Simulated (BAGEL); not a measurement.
# UHF/STO-3G (density fitting with qzvpp-jkfit) run of SiSeF3 (SMILES F[Si](F)(F)[Se])

What is the vertical ionisation energy of SiSeF3 at UHF/STO-3G (density fitting with qzvpp-jkfit)? 

The results are computed with BAGEL 1.2.2.

1 further run of the same task is left out (set aside as unsound or not needed).

### Step 1. The molecule

SiSeF3: 5 atoms, total charge 0, spin state doublet. SMILES: `F[Si](F)(F)[Se]`. Geometry: relaxed at PBE0-D4/def2-TZVP.

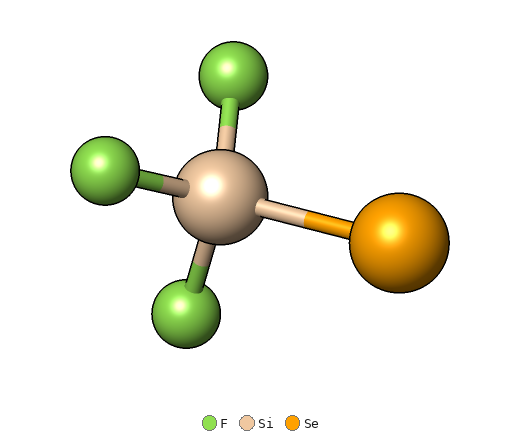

The structure, seen from a chosen angle (fluorine green, silicon light orange, selenium orange).

### Step 2. The energy at UHF/STO-3G (density fitting with qzvpp-jkfit)

The input, input.json:

```json
{ "bagel": [

{
  "title": "molecule",
  "basis": "sto-3g",
  "df_basis": "qzvpp-jkfit",
  "angstrom": "true",
  "geometry": [
    { "atom": "F", "xyz": [    0.019100,    0.030200,    1.613100 ] },
    { "atom": "Si", "xyz": [    0.076200,   -0.080300,    0.044800 ] },
    { "atom": "F", "xyz": [   -0.439500,   -1.506900,   -0.373500 ] },
    { "atom": "F", "xyz": [    1.594500,    0.038500,   -0.349900 ] },
    { "atom": "Se", "xyz": [   -1.200400,    1.445000,   -0.975800 ] }
  ]
},
{
  "title": "uhf",
  "nopen": 1
},
{
  "title": "print",
  "file": "orbitals.molden",
  "orbitals": "true"
}

]}
```

On the command line:

```
BAGEL_NUM_THREADS=1 BAGEL input.json > input.out
```

The program printed:

```text
* using 1 threads per process

  ===============================================================
  ===============================================================

  *** Geometry ***

  { "atom" : "F", "xyz" : [      0.036094,      0.057070,      3.048317 ] },
  { "atom" : "Si", "xyz" : [      0.143997,     -0.151745,      0.084660 ] },
  { "atom" : "F", "xyz" : [     -0.830535,     -2.847628,     -0.705813 ] },
  { "atom" : "F", "xyz" : [      3.013168,      0.072754,     -0.661215 ] },
  { "atom" : "Se", "xyz" : [     -2.268427,      2.730654,     -1.843995 ] },

  Number of auxiliary basis functions:      625

  Since a DF basis is specified, we compute 2- and 3-index integrals:
    o Being stored without compression. Storage requirement is 0.009 GB

  Number of basis functions:       42
  Number of electrons      :       75

    * METHOD: MOLECULE                             0.26

  *** Open-shell HF ***

  === Nuclear Repulsion ===
   443.9863596213

      * DIIS with orbital gradients will be used.

  === UHF iteration (sto-3g) ===
      0      -2953.23069866          0.02647200           0.12
      1      -2953.35583979          0.00446367           0.11
      2      -2953.35942191          0.00104328           0.11
      3      -2953.35976879          0.00039062           0.11
      4      -2953.35984171          0.00002960           0.11
      5      -2953.35984467          0.00000324           0.11
      6      -2953.35984540          0.00000171           0.11
      7      -2953.35984566          0.00000101           0.11
      8      -2953.35984573          0.00000044           0.11
      9      -2953.35984572          0.00000015           0.11
     10      -2953.35984573          0.00000006           0.11
     11      -2953.35984573          0.00000003           0.11
     12      -2953.35984573          0.00000002           0.11
     13      -2953.35984573          0.00000002           0.11
     14      -2953.35984573          0.00000002           0.11
     15      -2953.35984573          0.00000002           0.11
     16      -2953.35984573          0.00000002           0.11
     17      -2953.35984573          0.00000002           0.11
     18      -2953.35984573          0.00000001           0.11
    * SCF iteration converged.

    * S^2 (UHF) is 0.7525

    * Permanent dipole moment:
           (   -0.114143,     0.095535,    -0.091406) a.u.

    * METHOD: UHF                                  2.25

    * METHOD: PRINT                                0.00

  ===============================================================
```

It took 2.7 s on 1 thread of Arm Neoverse V2, shared host; peak memory 0.095 GiB.

### Step 3. The singlet cation

The input, hf.json:

```json
{ "bagel" : [

{
  "title" : "molecule",
  "basis" : "sto-3g",
  "df_basis" : "qzvpp-jkfit",
  "angstrom" : true,
  "geometry" : [
    { "atom" : "F", "xyz" : [       0.019100,       0.030200,       1.613100 ] },
    { "atom" : "Si", "xyz" : [       0.076200,      -0.080300,       0.044800 ] },
    { "atom" : "F", "xyz" : [      -0.439500,      -1.506900,      -0.373500 ] },
    { "atom" : "F", "xyz" : [       1.594500,       0.038500,      -0.349900 ] },
    { "atom" : "Se", "xyz" : [      -1.200400,       1.445000,      -0.975800 ] }
  ]
},

{
  "title" : "hf",
  "charge" : 1
},

{
  "title" : "print",
  "file" : "orbitals.molden",
  "orbitals" : true
}

]}
```

On the command line:

```
BAGEL_NUM_THREADS=1 BAGEL hf.json > hf.out
```

The program printed:

```text
* using 1 threads per process

  ===============================================================
  ===============================================================

  *** Geometry ***

  { "atom" : "F", "xyz" : [      0.036094,      0.057070,      3.048317 ] },
  { "atom" : "Si", "xyz" : [      0.143997,     -0.151745,      0.084660 ] },
  { "atom" : "F", "xyz" : [     -0.830535,     -2.847628,     -0.705813 ] },
  { "atom" : "F", "xyz" : [      3.013168,      0.072754,     -0.661215 ] },
  { "atom" : "Se", "xyz" : [     -2.268427,      2.730654,     -1.843995 ] },

  Number of auxiliary basis functions:      625

  Since a DF basis is specified, we compute 2- and 3-index integrals:
    o Being stored without compression. Storage requirement is 0.009 GB

  Number of basis functions:       42
  Number of electrons      :       75

    * METHOD: MOLECULE                             0.26

  *** RHF ***

  === Nuclear Repulsion ===
   443.9863596213

      * DIIS with orbital gradients will be used.

  === RHF iteration (sto-3g) ===
      0      -2952.86222078          0.01438661           0.06
      1      -2953.02027246          0.00313315           0.05
      2      -2953.02684712          0.00079933           0.05
      3      -2953.02785258          0.00016006           0.05
      4      -2953.02789494          0.00002688           0.06
      5      -2953.02789614          0.00000860           0.05
      6      -2953.02789630          0.00000353           0.06
      7      -2953.02789633          0.00000199           0.06
      8      -2953.02789634          0.00000141           0.06
      9      -2953.02789635          0.00000052           0.06
     10      -2953.02789635          0.00000017           0.06
     11      -2953.02789635          0.00000003           0.06
     12      -2953.02789635          0.00000001           0.06
     13      -2953.02789635          0.00000001           0.05
     14      -2953.02789635          0.00000001           0.05
     15      -2953.02789635          0.00000001           0.05
     16      -2953.02789635          0.00000001           0.05
     17      -2953.02789635          0.00000001           0.05
    * SCF iteration converged.

    * Permanent dipole moment:
           (    0.770854,    -0.951293,     0.616430) a.u.

    * METHOD: HF                                   1.13

    * METHOD: PRINT                                0.00

  ===============================================================
```

It took 1.6 s on 1 thread of Arm Neoverse V2, shared host; peak memory 0.095 GiB.

### Step 4. What came out

At UHF/STO-3G (density fitting with qzvpp-jkfit):

```
                                          quantity           value
                      doublet SiSeF3: total energy  -2953.35985 Eh
                     doublet SiSeF3: dipole moment          0.44 D
                              doublet SiSeF3: ⟨S²⟩           0.752
                      singlet cation: total energy  -2953.02790 Eh
                       singlet cation: HOMO energy       -17.11 eV
                       singlet cation: LUMO energy        -8.37 eV
                     singlet cation: HOMO–LUMO gap         8.74 eV
vertical ionisation energy (to the singlet cation)        9.033 eV
```

The vertical ionisation energy comes to 9.03 eV (872 kJ/mol). Only the singlet of the ionised species was computed; a triplet could lie lower. In a minimal basis such a difference can be off by several eV, whatever the method.
